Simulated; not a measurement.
**Si: molecular dynamics (part 1 of 3)**

Si (defect cell, 17 atoms in the cell), computed with DFT PBE, scalar-relativistic, plane waves, PAW, PAW set soft_1, no spin polarisation.

It belongs to a series of runs on one base structure; here: dynamics from the last frame of the run before. Figures and captions count atoms from 1; the log counts them from 0 in places.

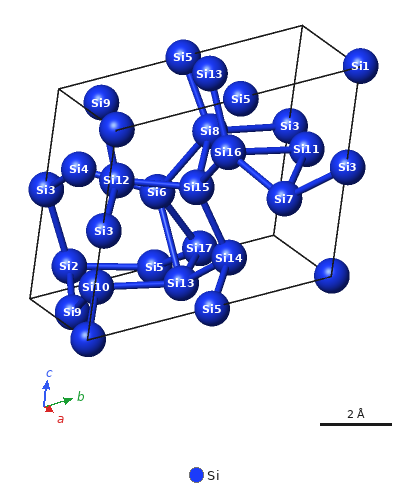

Fig. 1: The starting structure (ball-and-stick view of the cell of the calculation, seen slightly off an axis; atoms are numbered from 1 in the order of the input).

## Key numbers

```json
{"quantity": "outcome", "value": "finished"}
{"quantity": "mean temperature over the second half", "value": "1641 K"}
{"quantity": "trajectory", "value": "300 steps, 600 fs"}
{"quantity": "ensemble", "value": "nvt_langevin"}
{"quantity": "temperature in the input", "value": "1680.0 K"}
{"quantity": "time step", "value": "2 fs"}
{"quantity": "electrons treated", "value": "68"}
{"quantity": "potential energy (free energy of the electrons) (last step)", "value": "−10798.2311 eV"}
{"quantity": "Fermi energy (last step)", "value": "7.107 eV"}
{"quantity": "largest force (length of the vector) (last step)", "value": "2.105 eV/Å"}
{"quantity": "hardware", "value": "1 thread of Arm Neoverse V1, 24 GiB of memory available, shared host"}
{"quantity": "wall time", "value": "26 min"}
{"quantity": "peak memory", "value": "0.56 GiB"}
```

## Notes

The k-point mesh is coarse for a cell of this size, so the results may not be converged.

## Input file
```yaml
crystal:
  lattice:
    - [0.0, 5.43, 5.43]
    - [5.43, 0.0, 5.43]
    - [5.43, 5.43, 0.0]
  atoms:
    - { symbol: Si, position: [-0.06698469, 0.0204237, -0.01544504] }
    - { symbol: Si, position: [0.04755735, 0.13616133, 0.12309807] }
    - { symbol: Si, position: [-0.03162714, 0.01460802, 0.50999071] }
    - { symbol: Si, position: [0.14749252, 0.09322594, 0.6175425] }
    - { symbol: Si, position: [-0.02590615, 0.51895323, -0.01169827] }
    - { symbol: Si, position: [0.19178031, 0.42863681, 0.41760152] }
    - { symbol: Si, position: [-0.08114622, 0.77735964, 0.42338018] }
    - { symbol: Si, position: [0.16664203, 0.62394051, 0.6429075] }
    - { symbol: Si, position: [0.42022072, 0.07663221, -0.00508548] }
    - { symbol: Si, position: [0.57858891, 0.1202766, 0.13347874] }
    - { symbol: Si, position: [0.49849897, -0.04375101, 0.52166648] }
    - { symbol: Si, position: [0.57426575, 0.14708107, 0.63255701] }
    - { symbol: Si, position: [0.47875435, 0.50578883, 0.01483902] }
    - { symbol: Si, position: [0.5872971, 0.66565248, 0.11068222] }
    - { symbol: Si, position: [0.53236055, 0.50139888, 0.48428642] }
    - { symbol: Si, position: [0.66558219, 0.58007042, 0.65396065] }
    - { symbol: Si, position: [1.11941428, 0.66191693, 0.06349496] }
basis:
  ecutwfc: 420.0
kpoints:
  mp_grid: { grid: [2, 2, 2] }
hamiltonian:
  xc: pbe
  pseudopotentials: { kind: paw, paw: { folder: soft_1 } }
scf:
  occupations: { method: fermi_dirac, width: 0.02 }
  lower_state_search: "off"
md:
  timestep: 2
  n_steps: 300
  ensemble: nvt_langevin
  temperature: 1680.0
  initial_velocities: maxwell_boltzmann
  seed: 510949
  friction: 0.02
```

Command:
```bash
dft run input.yaml --threads 1 --pin off --max-ram 3072MiB --backend cpu --events-out ev --progress --plain --runs-dir out
```

## What the program printed
```
Warning: md: disabling space-group detection — thermal motion breaks the input geometry's symmetry, so no spatial operation reduces the k-mesh or symmetrises the density; time reversal is kept, so that k and −k are solved as one point where they differ and the mesh holds both, and exact exchange and, on two spinor components, a DFT+U term hold to it where the run has them: on two components no moment then forms, and a state that bears one, which a typed moment (crystal.atoms[].spin; refused beside efield: under a hybrid functional) reaches, can lie lower, under hf by electronvolts; crystal.symmetry.detect: false (a key that needs symmetry detection or time reversal refuses this as the deck is read) with time_reversal: false beside it drops time reversal too
Engine: dft, aarch64-unknown-linux-gnu
Pseudopotentials: kind: paw
Pseudopotential: Si, paw, valence charge 4, recommended cutoff 420 eV (normal), [file]
Functional definition: PBE
  parameter kappa = 0.804
  parameter beta = 0.06672455060314922
  exchange = pbe_x(kappa = kappa, mu = beta*pi^2/3)
  correlation = pbe_c(beta = beta)
Crystal: 17 atoms, lattice volume = 320.206 Å³
Basis set: ecut = 420 eV, 6231 PW (Γ), exchange–correlation on 108×108×108 points (8 copies of the dense FFT grid, shifted against one another)
Bands: 51, of which v1, the nominal top of the filled ones, is band 34 counted from 1 (33 counted from 0)
Symmetry: 1 space group operations
k-points: 8
Non-local potential: Si, projectors of the file, l = 0: 2, l = 1: 2, l = 2: 1
PAW form: soft (Blöchl's): semilocal exchange-correlation on the pseudo side does not see the compensation charge
PAW one-centre angular grid: Si, 110 points (default); XC on 64 Gauss nodes
Initial density: superposition of atomic densities (chi_scale 0.1, normalization cell)
Initial wavefunctions: pseudopotential atomic-orbital guess
Functional: x = pbe(κ = 0.804, μ = 0.2195149727645171), c = pbe(β = 0.06672455060314922)
SCF iter   1: F=—  HF=-10803.940486 eV  |F-HF|=—  |Δ(HF+E_count)|=         —  Δρ=4.39e-2  dr2=5.87e0  ethr=3.10e-3  ⟨swp⟩=7.9  Hψ=2227  notcnv=0  defer=26
preconditioner: auto → Kerker (q_TF=auto, 2.107 Å⁻¹)  [metal: Δε(μ)=0.042 eV  Ē_g=7.871 eV  σ=0.020 eV  W_gap=0.48  n_scr=58 (ndim 8)  ℏωp=17.1 eV  f_vac=0.000  D(μ)=5.38/eV (n_scr^D=26)]
SCF iter   2: F=—  HF=-10803.009148 eV  |F-HF|=—  |Δ(HF+E_count)|=   9.31e-1  Δρ=2.66e-2  dr2=2.31e0  ethr=3.10e-3  ⟨swp⟩=1.0  Hψ=472  notcnv=0  defer=47
SCF iter   3: F=—  HF=-10802.448765 eV  |F-HF|=—  |Δ(HF+E_count)|=   5.60e-1  Δρ=3.13e-3  dr2=5.16e-2  ethr=3.10e-3  ⟨swp⟩=2.9  Hψ=635  notcnv=0  defer=47
SCF iter   4: F=—  HF=-10802.463892 eV  |F-HF|=—  |Δ(HF+E_count)|=   1.51e-2  Δρ=9.37e-4  dr2=6.41e-3  ethr=7.59e-5  ⟨swp⟩=2.4  Hψ=550  notcnv=0  defer=83
SCF iter   5: F=—  HF=-10802.465234 eV  |F-HF|=—  |Δ(HF+E_count)|=   1.34e-3  Δρ=2.68e-4  dr2=4.07e-4  ethr=9.43e-6  ⟨swp⟩=2.6  Hψ=610  notcnv=0  defer=83
SCF iter   6: F=—  HF=-10802.465464 eV  |F-HF|=—  |Δ(HF+E_count)|=   2.30e-4  Δρ=6.65e-5  dr2=2.76e-5  ethr=5.98e-7  ⟨swp⟩=2.0  Hψ=547  notcnv=0  defer=83
SCF iter   7: F=—  HF=-10802.465482 eV  |F-HF|=—  |Δ(HF+E_count)|=   1.82e-5  Δρ=1.97e-5  dr2=2.85e-6  ethr=4.05e-8  ⟨swp⟩=2.0  Hψ=540  notcnv=0  defer=83
SCF iter   8: F=—  HF=-10802.465451 eV  |F-HF|=—  |Δ(HF+E_count)|=   3.10e-5  Δρ=4.86e-6  dr2=1.72e-7  ethr=4.20e-9  ⟨swp⟩=2.1  Hψ=597  notcnv=0  defer=83
SCF iter   9: F=-10802.465451 eV  HF=-10802.465451 eV  |F-HF|=2.41e-9  |Δ(HF+E_count)|=   7.80e-8  Δρ=1.36e-6  dr2=1.30e-8  ethr=2.50e-11  ⟨swp⟩=5.1  Hψ=1437  notcnv=0
SCF 1 converged in 9 iterations: F = -10802.465451 eV  dr2 = 1.30e-8
  greatest PAW one-centre occupation: 0.683 electrons in one spin orbital (limit 2), on the Si atom at site 6 (counted from 0), in its partial waves of l = 0
md step     0: t =     0.00 fs  T =  1581.2 K  F+E_penalty+E_count = -10802.46545140 eV  E_kin = 3.474509 eV  (9 SCF iters)
Initial density: handed on by an earlier stage of this run
Initial wavefunctions: those handed on with the density
iter 1 solved again at ethr=2.45e-5 eV; its pass at ethr=3.10e-3 eV (dr2=1.67e-2 eV) is discarded
SCF iter   1: F=—  HF=-10802.459498 eV  |F-HF|=—  |Δ(HF+E_count)|=         —  Δρ=2.21e-3  dr2=1.98e-2  ethr=2.45e-5  ⟨swp⟩=8.4  Hψ=2575  notcnv=0  defer=1
preconditioner: auto → Resta (q_TF=auto, 2.107 Å⁻¹)  ε∞=5.9  [insulator: Δε(μ)=0.052 eV  Ē_g=7.755 eV  σ=0.020 eV  W_gap=0.55  n_scr=58 (ndim 8)  ℏωp=17.1 eV  f_vac=0.000  D(μ)=6.18/eV (n_scr^D=26)  ε∞_Penn≈5.9]
SCF iter   2: F=—  HF=-10802.455582 eV  |F-HF|=—  |Δ(HF+E_count)|=   3.92e-3  Δρ=1.14e-3  dr2=3.83e-3  ethr=2.45e-5  ⟨swp⟩=2.5  Hψ=568  notcnv=0  defer=1
SCF iter   3: F=—  HF=-10802.454869 eV  |F-HF|=—  |Δ(HF+E_count)|=   7.13e-4  Δρ=1.95e-4  dr2=9.52e-5  ethr=5.63e-6  ⟨swp⟩=2.9  Hψ=667  notcnv=0
SCF iter   4: F=—  HF=-10802.454860 eV  |F-HF|=—  |Δ(HF+E_count)|=   8.74e-6  Δρ=3.67e-5  dr2=5.18e-6  ethr=1.40e-7  ⟨swp⟩=2.1  Hψ=672  notcnv=0
SCF iter   5: F=—  HF=-10802.454840 eV  |F-HF|=—  |Δ(HF+E_count)|=   2.05e-5  Δρ=9.07e-6  dr2=7.76e-7  ethr=7.62e-9  ⟨swp⟩=3.0  Hψ=669  notcnv=0
SCF iter   6: F=—  HF=-10802.454840 eV  |F-HF|=—  |Δ(HF+E_count)|=   3.03e-8  Δρ=3.27e-6  dr2=4.65e-8  ethr=1.14e-9  ⟨swp⟩=2.5  Hψ=545  notcnv=0
SCF iter   7: F=-10802.454840 eV  HF=-10802.454840 eV  |F-HF|=3.20e-10  |Δ(HF+E_count)|=   3.67e-8  Δρ=7.37e-7  dr2=3.54e-9  ethr=2.50e-11  ⟨swp⟩=4.8  Hψ=1280  notcnv=0
SCF 2 converged in 7 iterations: F = -10802.454840 eV  dr2 = 3.54e-9
  greatest PAW one-centre occupation: 0.681 electrons in one spin orbital (limit 2), on the Si atom at site 6 (counted from 0), in its partial waves of l = 0
md step     1: t =     2.00 fs  T =  1521.5 K  F+E_penalty+E_count = -10802.45484009 eV  E_kin = 3.343351 eV  (7 SCF iters)
[... from here on the SCF iterations and repeated set-up lines of each step are left out, up to the last step ...]
SCF 3 converged in 7 iterations: F = -10802.390135 eV  dr2 = 3.04e-9
md step     2: t =     4.00 fs  T =  1473.4 K  F+E_penalty+E_count = -10802.39013451 eV  E_kin = 3.237613 eV  (7 SCF iters)
md step     3: t =     6.00 fs  T =  1420.3 K  F+E_penalty+E_count = -10802.27976091 eV  E_kin = 3.120946 eV  (7 SCF iters)
md step     4: t =     8.00 fs  T =  1109.6 K  F+E_penalty+E_count = -10802.14174239 eV  E_kin = 2.438182 eV  (7 SCF iters)
md step     5: t =    10.00 fs  T =  1044.7 K  F+E_penalty+E_count = -10802.02219944 eV  E_kin = 2.295690 eV  (5 SCF iters)
md step     6: t =    12.00 fs  T =  1168.0 K  F+E_penalty+E_count = -10801.95037208 eV  E_kin = 2.566615 eV  (6 SCF iters)
md step     7: t =    14.00 fs  T =  1308.9 K  F+E_penalty+E_count = -10801.91558646 eV  E_kin = 2.876097 eV  (6 SCF iters)
md step     8: t =    16.00 fs  T =  1182.3 K  F+E_penalty+E_count = -10801.88419333 eV  E_kin = 2.597977 eV  (6 SCF iters)
md step     9: t =    18.00 fs  T =  1163.4 K  F+E_penalty+E_count = -10801.84749783 eV  E_kin = 2.556563 eV  (6 SCF iters)
md step    10: t =    20.00 fs  T =  1115.5 K  F+E_penalty+E_count = -10801.83557375 eV  E_kin = 2.451218 eV  (7 SCF iters)
md step    11: t =    22.00 fs  T =  1262.1 K  F+E_penalty+E_count = -10801.85374603 eV  E_kin = 2.773367 eV  (6 SCF iters)
md step    12: t =    24.00 fs  T =  1282.9 K  F+E_penalty+E_count = -10801.85226279 eV  E_kin = 2.819067 eV  (6 SCF iters)
md step    13: t =    26.00 fs  T =  1343.4 K  F+E_penalty+E_count = -10801.83102348 eV  E_kin = 2.952111 eV  (5 SCF iters)
md step    14: t =    28.00 fs  T =  1324.9 K  F+E_penalty+E_count = -10801.81374111 eV  E_kin = 2.911304 eV  (5 SCF iters)
md step    15: t =    30.00 fs  T =  1267.7 K  F+E_penalty+E_count = -10801.81197397 eV  E_kin = 2.785593 eV  (6 SCF iters)
md step    16: t =    32.00 fs  T =  1049.0 K  F+E_penalty+E_count = -10801.83338603 eV  E_kin = 2.305195 eV  (5 SCF iters)
md step    17: t =    34.00 fs  T =  1239.0 K  F+E_penalty+E_count = -10801.87092309 eV  E_kin = 2.722708 eV  (5 SCF iters)
md step    18: t =    36.00 fs  T =  1220.0 K  F+E_penalty+E_count = -10801.90432831 eV  E_kin = 2.680911 eV  (5 SCF iters)
md step    19: t =    38.00 fs  T =  1139.5 K  F+E_penalty+E_count = -10801.93664045 eV  E_kin = 2.503926 eV  (5 SCF iters)
md step    20: t =    40.00 fs  T =   952.3 K  F+E_penalty+E_count = -10801.98316450 eV  E_kin = 2.092496 eV  (7 SCF iters)
md step    21: t =    42.00 fs  T =   947.0 K  F+E_penalty+E_count = -10802.03690993 eV  E_kin = 2.081059 eV  (5 SCF iters)
md step    22: t =    44.00 fs  T =  1164.3 K  F+E_penalty+E_count = -10802.11068053 eV  E_kin = 2.558464 eV  (5 SCF iters)
md step    23: t =    46.00 fs  T =  1132.3 K  F+E_penalty+E_count = -10802.19546129 eV  E_kin = 2.488217 eV  (5 SCF iters)
md step    24: t =    48.00 fs  T =  1179.1 K  F+E_penalty+E_count = -10802.27451884 eV  E_kin = 2.590930 eV  (5 SCF iters)
md step    25: t =    50.00 fs  T =  1185.0 K  F+E_penalty+E_count = -10802.34624782 eV  E_kin = 2.603900 eV  (6 SCF iters)
md step    26: t =    52.00 fs  T =  1025.4 K  F+E_penalty+E_count = -10802.38730215 eV  E_kin = 2.253290 eV  (5 SCF iters)
md step    27: t =    54.00 fs  T =  1038.7 K  F+E_penalty+E_count = -10802.39298113 eV  E_kin = 2.282355 eV  (5 SCF iters)
md step    28: t =    56.00 fs  T =  1178.8 K  F+E_penalty+E_count = -10802.38258714 eV  E_kin = 2.590252 eV  (5 SCF iters)
md step    29: t =    58.00 fs  T =  1334.3 K  F+E_penalty+E_count = -10802.36411782 eV  E_kin = 2.931961 eV  (5 SCF iters)
md step    30: t =    60.00 fs  T =  1252.9 K  F+E_penalty+E_count = -10802.32229293 eV  E_kin = 2.753247 eV  (7 SCF iters)
md step    31: t =    62.00 fs  T =  1146.7 K  F+E_penalty+E_count = -10802.25012248 eV  E_kin = 2.519865 eV  (6 SCF iters)
md step    32: t =    64.00 fs  T =  1074.3 K  F+E_penalty+E_count = -10802.16892332 eV  E_kin = 2.360703 eV  (6 SCF iters)
md step    33: t =    66.00 fs  T =  1144.4 K  F+E_penalty+E_count = -10802.08884360 eV  E_kin = 2.514739 eV  (6 SCF iters)
md step    34: t =    68.00 fs  T =  1114.2 K  F+E_penalty+E_count = -10802.01526091 eV  E_kin = 2.448287 eV  (5 SCF iters)
md step    35: t =    70.00 fs  T =  1083.8 K  F+E_penalty+E_count = -10801.96658457 eV  E_kin = 2.381650 eV  (5 SCF iters)
md step    36: t =    72.00 fs  T =  1293.7 K  F+E_penalty+E_count = -10801.95485706 eV  E_kin = 2.842882 eV  (5 SCF iters)
md step    37: t =    74.00 fs  T =  1229.2 K  F+E_penalty+E_count = -10801.98381582 eV  E_kin = 2.701069 eV  (5 SCF iters)
md step    38: t =    76.00 fs  T =  1320.4 K  F+E_penalty+E_count = -10802.03557591 eV  E_kin = 2.901570 eV  (5 SCF iters)
md step    39: t =    78.00 fs  T =  1247.6 K  F+E_penalty+E_count = -10802.07061773 eV  E_kin = 2.741594 eV  (5 SCF iters)
md step    40: t =    80.00 fs  T =  1200.2 K  F+E_penalty+E_count = -10802.11082333 eV  E_kin = 2.637236 eV  (7 SCF iters)
md step    41: t =    82.00 fs  T =  1255.3 K  F+E_penalty+E_count = -10802.16641895 eV  E_kin = 2.758392 eV  (5 SCF iters)
md step    42: t =    84.00 fs  T =  1304.3 K  F+E_penalty+E_count = -10802.19950818 eV  E_kin = 2.866115 eV  (5 SCF iters)
md step    43: t =    86.00 fs  T =  1386.8 K  F+E_penalty+E_count = -10802.21839474 eV  E_kin = 3.047442 eV  (6 SCF iters)
md step    44: t =    88.00 fs  T =  1460.3 K  F+E_penalty+E_count = -10802.21832452 eV  E_kin = 3.208849 eV  (5 SCF iters)
md step    45: t =    90.00 fs  T =  1714.9 K  F+E_penalty+E_count = -10802.18755295 eV  E_kin = 3.768346 eV  (5 SCF iters)
md step    46: t =    92.00 fs  T =  1893.5 K  F+E_penalty+E_count = -10802.11220621 eV  E_kin = 4.160735 eV  (5 SCF iters)
md step    47: t =    94.00 fs  T =  2023.7 K  F+E_penalty+E_count = -10801.98221583 eV  E_kin = 4.446979 eV  (5 SCF iters)
md step    48: t =    96.00 fs  T =  1952.4 K  F+E_penalty+E_count = -10801.80445238 eV  E_kin = 4.290230 eV  (6 SCF iters)
md step    49: t =    98.00 fs  T =  1896.5 K  F+E_penalty+E_count = -10801.62261192 eV  E_kin = 4.167346 eV  (5 SCF iters)
md step    50: t =   100.00 fs  T =  1941.3 K  F+E_penalty+E_count = -10801.43081682 eV  E_kin = 4.265922 eV  (7 SCF iters)
md step    51: t =   102.00 fs  T =  1859.4 K  F+E_penalty+E_count = -10801.20510645 eV  E_kin = 4.085799 eV  (5 SCF iters)
md step    52: t =   104.00 fs  T =  2117.6 K  F+E_penalty+E_count = -10801.00649253 eV  E_kin = 4.653310 eV  (6 SCF iters)
md step    53: t =   106.00 fs  T =  2156.8 K  F+E_penalty+E_count = -10800.93557705 eV  E_kin = 4.739402 eV  (6 SCF iters)
md step    54: t =   108.00 fs  T =  2268.6 K  F+E_penalty+E_count = -10800.98499304 eV  E_kin = 4.985061 eV  (5 SCF iters)
md step    55: t =   110.00 fs  T =  2428.5 K  F+E_penalty+E_count = -10801.07308504 eV  E_kin = 5.336413 eV  (6 SCF iters)
md step    56: t =   112.00 fs  T =  2423.8 K  F+E_penalty+E_count = -10801.15710432 eV  E_kin = 5.326173 eV  (6 SCF iters)
md step    57: t =   114.00 fs  T =  2364.1 K  F+E_penalty+E_count = -10801.17225172 eV  E_kin = 5.194904 eV  (6 SCF iters)
md step    58: t =   116.00 fs  T =  2138.5 K  F+E_penalty+E_count = -10801.16101804 eV  E_kin = 4.699215 eV  (6 SCF iters)
md step    59: t =   118.00 fs  T =  2366.4 K  F+E_penalty+E_count = -10801.21381554 eV  E_kin = 5.199973 eV  (6 SCF iters)
md step    60: t =   120.00 fs  T =  2555.9 K  F+E_penalty+E_count = -10801.24777967 eV  E_kin = 5.616392 eV  (7 SCF iters)
md step    61: t =   122.00 fs  T =  2501.3 K  F+E_penalty+E_count = -10801.21602376 eV  E_kin = 5.496361 eV  (6 SCF iters)
md step    62: t =   124.00 fs  T =  2497.6 K  F+E_penalty+E_count = -10801.12530176 eV  E_kin = 5.488251 eV  (6 SCF iters)
md step    63: t =   126.00 fs  T =  2126.9 K  F+E_penalty+E_count = -10800.99232738 eV  E_kin = 4.673710 eV  (5 SCF iters)
md step    64: t =   128.00 fs  T =  2071.9 K  F+E_penalty+E_count = -10800.80576079 eV  E_kin = 4.552845 eV  (5 SCF iters)
md step    65: t =   130.00 fs  T =  1936.1 K  F+E_penalty+E_count = -10800.58199329 eV  E_kin = 4.254404 eV  (5 SCF iters)
md step    66: t =   132.00 fs  T =  1868.2 K  F+E_penalty+E_count = -10800.36303036 eV  E_kin = 4.105232 eV  (6 SCF iters)
md step    67: t =   134.00 fs  T =  1824.1 K  F+E_penalty+E_count = -10800.12936665 eV  E_kin = 4.008224 eV  (5 SCF iters)
md step    68: t =   136.00 fs  T =  1776.5 K  F+E_penalty+E_count = -10799.86738075 eV  E_kin = 3.903739 eV  (5 SCF iters)
md step    69: t =   138.00 fs  T =  1589.1 K  F+E_penalty+E_count = -10799.60446238 eV  E_kin = 3.491901 eV  (5 SCF iters)
md step    70: t =   140.00 fs  T =  1549.0 K  F+E_penalty+E_count = -10799.40413625 eV  E_kin = 3.403762 eV  (7 SCF iters)
md step    71: t =   142.00 fs  T =  1505.9 K  F+E_penalty+E_count = -10799.30645995 eV  E_kin = 3.309006 eV  (6 SCF iters)
md step    72: t =   144.00 fs  T =  1456.6 K  F+E_penalty+E_count = -10799.30334642 eV  E_kin = 3.200677 eV  (5 SCF iters)
md step    73: t =   146.00 fs  T =  1617.2 K  F+E_penalty+E_count = -10799.37214011 eV  E_kin = 3.553744 eV  (5 SCF iters)
md step    74: t =   148.00 fs  T =  1447.7 K  F+E_penalty+E_count = -10799.50916771 eV  E_kin = 3.181232 eV  (6 SCF iters)
md step    75: t =   150.00 fs  T =  1504.4 K  F+E_penalty+E_count = -10799.72268322 eV  E_kin = 3.305811 eV  (6 SCF iters)
automatic band count: iteration 1 solves 46 bands in place of 51: the levels show a gap, and the empty bands left out lie too high to hold charge; the band table lists the bands solved (type scf.n_extra_bands for more)
preconditioner: auto → Resta (q_TF
[...]
SCF iter   1: F=—  HF=-10798.234863 eV  |F-HF|=—  |Δ(HF+E_count)|=         —  Δρ=1.76e-3  dr2=1.64e-2  ethr=1.96e-5  ⟨swp⟩=7.4  Hψ=2468  notcnv=0
preconditioner: auto → Kerker (q_TF=auto, 2.107 Å⁻¹)  [metal: Δε(μ)=0.009 eV  Ē_g=7.298 eV  σ=0.020 eV  W_gap=0.11  n_scr=58 (ndim 8)  ℏωp=17.1 eV  f_vac=0.000  D(μ)=7.65/eV (n_scr^D=58)]
SCF iter   2: F=—  HF=-10798.232087 eV  |F-HF|=—  |Δ(HF+E_count)|=   2.78e-3  Δρ=9.85e-4  dr2=4.47e-3  ethr=1.96e-5  ⟨swp⟩=1.0  Hψ=408  notcnv=0
SCF iter   3: F=—  HF=-10798.231146 eV  |F-HF|=—  |Δ(HF+E_count)|=   9.41e-4  Δρ=1.16e-4  dr2=3.91e-5  ethr=6.57e-6  ⟨swp⟩=2.6  Hψ=633  notcnv=0
SCF iter   4: F=—  HF=-10798.231153 eV  |F-HF|=—  |Δ(HF+E_count)|=   6.92e-6  Δρ=2.51e-5  dr2=2.66e-6  ethr=5.75e-8  ⟨swp⟩=2.8  Hψ=705  notcnv=0
SCF iter   5: F=—  HF=-10798.231123 eV  |F-HF|=—  |Δ(HF+E_count)|=   2.97e-5  Δρ=5.02e-6  dr2=1.66e-7  ethr=3.91e-9  ⟨swp⟩=2.1  Hψ=637  notcnv=0
SCF iter   6: F=-10798.231123 eV  HF=-10798.231123 eV  |F-HF|=8.00e-11  |Δ(HF+E_count)|=   3.15e-8  Δρ=1.25e-6  dr2=9.71e-9  ethr=2.50e-11  ⟨swp⟩=5.1  Hψ=1371  notcnv=0
SCF 301 converged in 6 iterations: F = -10798.231123 eV  dr2 = 9.71e-9
md step   300: t =   600.00 fs  T =  1420.3 K  F+E_penalty+E_count = -10798.23112343 eV  E_kin = 3.120944 eV  (6 SCF iters)
```

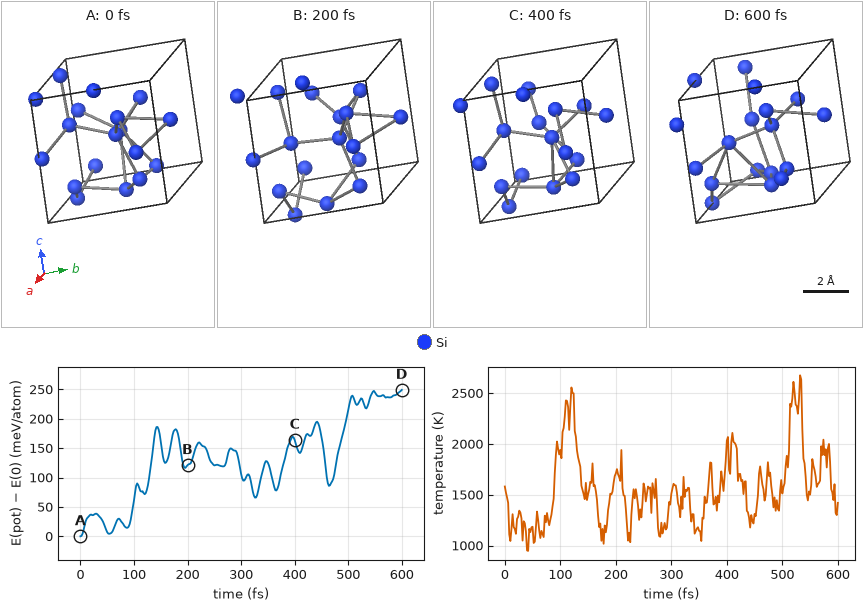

Fig. 2: Frames of the molecular dynamics (ball-and-stick, reduced simulation cell, seen slightly off an axis) above the curves, on which the letters mark them. The trajectory kept here has 301 frames over 600 fs. The temperature starts at 1581 K, ranges from 947 to 2676 K and averages 1641 K over the second half. The potential energy ends 249.1 meV/atom above its first value. With the common drift removed, the root-mean-square displacement is 1.18 Å, and Si4 has moved furthest (2.36 Å).
